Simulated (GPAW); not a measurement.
# Magnetic state of Co2 Ru1 Co2 0001 from several starts, part 2 of 2

Does Co2 Ru1 Co2 0001 prefer parallel or opposed moments, or none?

GPAW 26.7.0; PBE; plane waves with GPAW's PAW setups, scalar-relativistic.

So far. Step 2 (Start 1: ferro ++++): After 45 cycles the largest moment stands at 1.86 μB.

## (3) Run 2 (antiferro ++--)

An opposed order shows whether the pairs that it reverses prefer unlike signs.

File order2.py:

```python
import json
import numpy as np
from ase import Atoms
from ase.parallel import paropen, parprint
from gpaw import GPAW

atoms = Atoms(['Co', 'Co', 'Ru', 'Co', 'Co'],
    cell=[[2.706, 0.0, 0.0],
         [-1.353, 2.343465, 0.0],
         [0.0, 0.0, 19.3958]],
    scaled_positions=[[0.0, 0.0, 0.309345],
         [0.333333, 0.666667, 0.399591],
         [0.0, 0.0, 0.5],
         [0.333333, 0.666667, 0.600409],
         [0.0, 0.0, 0.690655]],
    pbc=True,
    magmoms=[1.8, 1.8, 0.0, -1.8, -1.8])
atoms.calc = GPAW(mode={'name': 'pw', 'ecut': 450},
    xc='PBE',
    kpts={'size': (20, 20, 1), 'gamma': True},
    occupations={'name': 'fermi-dirac', 'width': 0.05},
    convergence={'density': 1e-05, 'energy': 1e-05},
    maxiter=250,
    mixer={'name': 'pulay', 'beta': 0.03, 'nmaxold': 8, 'weight': 100},
    symmetry={'tolerance': 1e-4},
    txt='order2.txt')
e = atoms.get_potential_energy(force_consistent=True)
res = {'free_energy': e, 'energy_sigma0': atoms.get_potential_energy(), 'fermi_energy': atoms.calc.get_fermi_level()}
res['moments'] = atoms.get_magnetic_moments().tolist()
res['total'] = atoms.get_magnetic_moment()
parprint('site moments (muB):', np.round(res['moments'], 3))
parprint(f"total moment: {res['total']:.3f} muB")
parprint(f'free energy: {e:.6f} eV')
atoms.calc.write('order2.gpw')
with paropen('results.json', 'w') as f:
    json.dump(res, f)
```

Launch:

```sh
> OMP_NUM_THREADS=1 mpirun -n 4 gpaw python order2.py > order2.log
```

Numbers of over 12 decimals in the logs are rounded to 6 here.

Log:

```text
site moments (muB): [ 1.831  1.505 -0.    -1.505 -1.831]
total moment: 0.000 muB
free energy: -39.290276 eV

--- order2.txt ---
Input parameters:
  mode=PW(ecut=450),
  convergence={'density': 1e-05, 'energy': 1e-05},
  kpts=MonkhorstPack(size=(20, 20, 1), gamma=True),
  maxiter=250,
  mixer=Pulay(name='pulay', nmaxold=8, beta=0.03, weight=100, sigma=0.015, g_ss=None),
  occupations=Occupations(name='fermi-dirac', width=0.05),
  symmetry=Symmetry(tolerance=0.0001),
  xc=XC(name='PBE')

Diagonalizing LCAO Hamiltonian
Converting LCAO to pw mode

       Co

        Co

       Ru
        Co

       Co

Atoms  # Å, Bohr magnetons
|   | symbol |         x |        y |         z |    initial magnetic moments |
|---|--------|-----------|----------|-----------|-----------------------------|
| 0 |     Co |  0.000000 | 0.000000 |  5.999994 | ( 0.0000,  0.0000,  1.8000) |
| 1 |     Co | -0.000001 | 1.562311 |  7.750387 | ( 0.0000,  0.0000,  1.8000) |
| 2 |     Ru |  0.000000 | 0.000000 |  9.697900 | ( 0.0000,  0.0000,  0.0000) |
| 3 |     Co | -0.000001 | 1.562311 | 11.645413 | ( 0.0000,  0.0000, -1.8000) |
| 4 |     Co |  0.000000 | 0.000000 | 13.395806 | ( 0.0000,  0.0000, -1.8000) |

Unit cell  # Å
| periodic |         x |        y |         z |   lengths |     angles |
|----------|-----------|----------|-----------|-----------|------------|
|      yes |  2.706000 | 0.000000 |  0.000000 |  2.706000 |  90.000000 |
|      yes | -1.353000 | 2.343465 |  0.000000 |  2.706000 |  90.000000 |
|      yes |  0.000000 | 0.000000 | 19.395800 | 19.395800 | 119.999997 |

Number of symmetries: 6

BZ-sampling:
  Number of BZ points: 400
  Number of IBZ points: 44

  Monkhorst-Pack size: [20, 20, 1]
  Monkhorst-Pack shift: [0.025, 0.025, 0.0]

Plane wave coefficients: 2707
Cutoff: 450.000000 eV

Spin-components: 2 (collinear spins)
Bands:           36
Projectors:      30
Spin-degeneracy: 1
Datatype:        complex128

Parallelization:
  kpt:    4
  domain: 1
  band:   1

Density:
  Valence electrons: 52.0
  Components: 2
  Grid points: [14 14 96]
  Charge: 0.0  # |e|

Potential:
  Grid points: [14 14 96]

[... setups left out ...]
Reference energy: -274855.964606  # eV

eigensolver:
  PPCG
  Converge bands: occupied
  niter=2

density mixing:
  Pulay-Mixer
  Linear mixing parameters: 0.03
  Old densities: 8
  Fourier metric: weight=100, sigma=0.015

occupation numbers:
  Fermi-Dirac:
    width: 0.0500  # eV

poisson solver:
  ecut: 3600.000000  # eV

xc functional:
  name: PBE with 2 nearest neighbor stencil

convergence criteria:
- Maximum integral of absolute [dens]ity change: 1e-05 electrons / valence electron
- Maximum [total energy] change in last 3 cyles: 1e-05 eV / valence electron
- Maximum integral of absolute [eigenst]ate change: 4e-08 eV^2 / valence electron
maximum number of iterations: 250

SCF iterations
|iter     |      energy | eigst |  dens |  magmom |
|---------|-------------|-------|-------|---------|
|iter:   1|       0s |  -44.157907 | +0.31 |       |  +0.0000|
|iter:   2|       3s |  -41.324380 | -0.94 | -0.75 |  -0.0000|
|iter:   3|       6s |  -40.462585 | -1.68 | -0.87 |  +0.0000|
|iter:   4|       9s |  -39.909679 | -1.87 | -1.05 |  -0.0000|
|iter:   5|      11s |  -39.232526 | -1.09 | -1.13 |  +0.0000|
|iter:   6|      14s |  -39.227941 | -2.39 | -1.35 |  +0.0000|
|iter:   7|      17s |  -39.233078 | -3.28 | -1.36 |  -0.0000|
|iter:   8|      19s |  -39.197917 | -1.90 | -1.35 |  -0.0000|
|iter:   9|      22s |  -39.219027 | -1.91 | -1.55 |  +0.0000|
|iter:  10|      25s |  -39.227190 | -3.07 | -1.58 |  -0.0001|
[... 28 iterations left out ...]
|iter:  39|      97s |  -39.269969c| -7.98c| -4.12 |  -0.0000|
|iter:  40|      98s |  -39.269968c| -7.68c| -4.17 |  -0.0000|
|iter:  41|      99s |  -39.269967c| -7.92c| -4.33 |  -0.0000|
|iter:  42|     101s |  -39.269967c| -8.33c| -4.44 |  -0.0000|
|iter:  43|     102s |  -39.269967c| -8.38c| -4.52 |  -0.0000|
|iter:  44|     103s |  -39.269967c| -8.70c| -4.59 |  -0.0000|
|iter:  45|     105s |  -39.269967c| -8.54c| -4.60 |  -0.0000|
|iter:  46|     106s |  -39.269967c| -8.38c| -4.70 |  -0.0000|
|iter:  47|     107s |  -39.269966c| -8.58c| -4.90 |  -0.0000|
|iter:  48|     108s |  -39.269967c| -8.87c| -5.02c|  +0.0000|

Converged in 48 steps
Energy contributions relative to reference atoms: (reference = -274855.964606)

Energy contributions:
  Kinetic:          30.435265
  Coulomb:         -28.434276
  Zero:              0.777104
  External:          0.000000
  Xc:              -42.027750
  Entropy:          -0.040620
  Spinorbit:         0.000000
  ----------------------------
  Free energy:     -39.290276
  Extrapolated:    -39.269967

dipole moment: (-15.992843, -18.492877, -0.000041)  # |e|*Ang

Total magnetic moment: (0.000000, 0.000000, 0.000000)

Local magnetic moments
|        x |        y |         z |
|----------|----------|-----------|
| 0.000000 | 0.000000 |  1.830844 |  # Co   0
| 0.000000 | 0.000000 |  1.505422 |  # Co   1
| 0.000000 | 0.000000 | -0.000000 |  # Ru   2
| 0.000000 | 0.000000 | -1.505422 |  # Co   3
| 0.000000 | 0.000000 | -1.830843 |  # Co   4

Fermi level: 2.970
Eigenvalues  # (at kpt = [-0.000, -0.000, 0.000])
| band index |      eig [eV] | occ [0-1] |      eig [eV] | occ [0-1] |
|------------|---------------|-----------|---------------|-----------|
|          0 |       -69.917 |     1.000 |       -69.917 |     1.000 |
|        ... |               |           |               |           |
|         21 |         1.877 |     1.000 |         1.877 |     1.000 |
|         22 |         1.877 |     1.000 |         1.877 |     1.000 |
|         23 |         1.917 |     1.000 |         1.917 |     1.000 |
|         24 |         2.208 |     1.000 |         2.208 |     1.000 |
|         25 |         2.208 |     1.000 |         2.208 |     1.000 |
|         26 |         2.738 |     0.990 |         2.738 |     0.990 |
|         27 |         2.888 |     0.838 |         2.888 |     0.838 |
|         28 |         2.888 |     0.838 |         2.888 |     0.838 |
|         29 |         3.443 |     0.000 |         3.443 |     0.000 |
|         30 |         3.726 |     0.000 |         3.726 |     0.000 |
|         31 |         3.726 |     0.000 |         3.726 |     0.000 |
|         32 |         3.970 |     0.000 |         3.970 |     0.000 |
|         33 |         3.970 |     0.000 |         3.970 |     0.000 |
|         34 |         4.522 |     0.000 |         4.522 |     0.000 |
|         35 |         7.145 |     0.000 |         7.145 |     0.000 |

No gap
No difference between direct/indirect transitions
```

Run time: 1.9 min. Hardware: 4 MPI ranks of Arm Neoverse V2, shared host; peak memory 0.92 GiB; 7.6 min of CPU time.

Spin moment in the augmentation sphere by atom:

```
atom  spin moment in the augmentation sphere (μB)
 Co1                                         1.83
 Co2                                         1.51
 Ru3                                         0.00
 Co4                                        -1.51
 Co5                                        -1.83
```

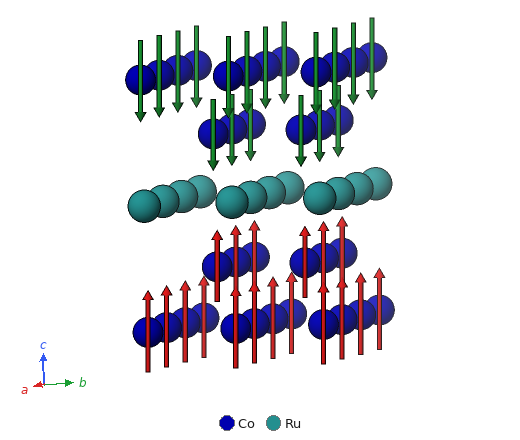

Spin moment in the augmentation sphere as arrows, the longest 1.83 μB. Up and down stand for the sign. Arrows give size and sign along the axis of quantisation, drawn up and down the page. The two directions have two colours. 3×2×1 cells are drawn. Some periodic images of atoms are drawn too.

This step gave:

```
magnetization : 0 μB
final state   : antiferromagnetic
```

It lies 9.95 meV a seeded atom under the first start, and its largest moment is 1.83 μB against 1.86 μB.

## (4) Start 3: no spin polarisation

This run holds no moments, which gives a state to set the others against.

nospin.py is the script of step 3 with these lines changed:

```diff
@@ -15,4 +15,3 @@
          [0.0, 0.0, 0.690655]],
-    pbc=True,
-    magmoms=[1.8, 1.8, 0.0, -1.8, -1.8])
+    pbc=True)
 atoms.calc = GPAW(mode={'name': 'pw', 'ecut': 450},
@@ -25,11 +24,7 @@
     symmetry={'tolerance': 1e-4},
-    txt='order2.txt')
+    txt='nospin.txt')
 e = atoms.get_potential_energy(force_consistent=True)
 res = {'free_energy': e, 'energy_sigma0': atoms.get_potential_energy(), 'fermi_energy': atoms.calc.get_fermi_level()}
-res['moments'] = atoms.get_magnetic_moments().tolist()
-res['total'] = atoms.get_magnetic_moment()
-parprint('site moments (muB):', np.round(res['moments'], 3))
-parprint(f"total moment: {res['total']:.3f} muB")
 parprint(f'free energy: {e:.6f} eV')
-atoms.calc.write('order2.gpw')
+atoms.calc.write('nospin.gpw')
 with paropen('results.json', 'w') as f:
```

Launch:

```sh
> OMP_NUM_THREADS=1 mpirun -n 4 gpaw python nospin.py > nospin.log
```

Log:

```text
free energy: -38.132930 eV

--- nospin.txt ---
Input parameters:
  mode=PW(ecut=450),
  convergence={'density': 1e-05, 'energy': 1e-05},
  kpts=MonkhorstPack(size=(20, 20, 1), gamma=True),
  maxiter=250,
  mixer=Pulay(name='pulay', nmaxold=8, beta=0.03, weight=100, sigma=0.015, g_ss=None),
  occupations=Occupations(name='fermi-dirac', width=0.05),
  symmetry=Symmetry(tolerance=0.0001),
  xc=XC(name='PBE')

[...]
|          0 |       -70.393 |     2.000 |
|        ... |               |           |
|         19 |         1.188 |     2.000 |
|         20 |         1.369 |     2.000 |
|         21 |         1.728 |     2.000 |
|         22 |         1.744 |     2.000 |
[...]
|         32 |         3.391 |     0.000 |
|         33 |         3.391 |     0.000 |
|         34 |         4.413 |     0.000 |
|         35 |         7.294 |     0.000 |

No gap
No difference between direct/indirect transitions

[key lines of the parts left out:]
Free energy:     -38.132930
Converged in 40 steps
dipole moment: (-15.983030, -18.509456, -0.000040)  # |e|*Ang
Fermi level: 2.642
```

Elapsed: 54 s, on 4 MPI ranks; peak memory 0.81 GiB.

Read from the output:

```yaml
final_state: non-magnetic (no spin polarisation)
```

It lies 279 meV a seeded atom over the first start.

## (5) The states side by side

These are free energies at a smearing of 0.05 eV, so its entropy term is in the differences. They are divided by the number of seeded atoms, so that cells of unlike size compare.

Orders:

```
               start        final state  typed order kept  energy over the lowest (meV a seeded atom)  largest site moment (μB)  net moment (μB a primitive cell)  mesh matched  CPU time (s)
          ferro ++++      ferromagnetic               yes                                       9.949                     1.862                             6.438           yes         439.7
      antiferro ++--  antiferromagnetic               yes                                           0                     1.831                                 0           yes         457.9
no spin polarisation       non-magnetic                 -                                       289.3                         0                                 0           yes         216.4
```

## (6) Outcome

```json
{
  "lowest state found": "antiferromagnetic (typed antiferro ++--)",
  "largest site moment": "1.83 μB",
  "next state": "ferromagnetic, 9.95 meV a seeded atom higher",
  "energy gained by spin polarisation": "289 meV a seeded atom"
}
```

What this shows: The lowest state found is antiferromagnetic, reached from the start antiferro ++--, with moments up to 1.83 μB. The next state costs 9.9 meV a seeded atom. Only 3 starts are shown; other collinear patterns, canted and longer-period orders are not.

[Logs and program files are shortened in this print: banners, set-up blocks, solver, clock and traceback lines can be left out without a mark of their own.]

[Logs are printed without paths, hosts, clocks, repeated set-up lines and the standing remarks that a program may print on its own settings, such as how far it seeks lower states.]

[Hosts, paths, dates, database ids (printed as entryN), source tags and the programs' standing remarks are cut or masked in the printed files.]

[Where a cell is said to come from a database of computed structures, the database is the Materials Project.]
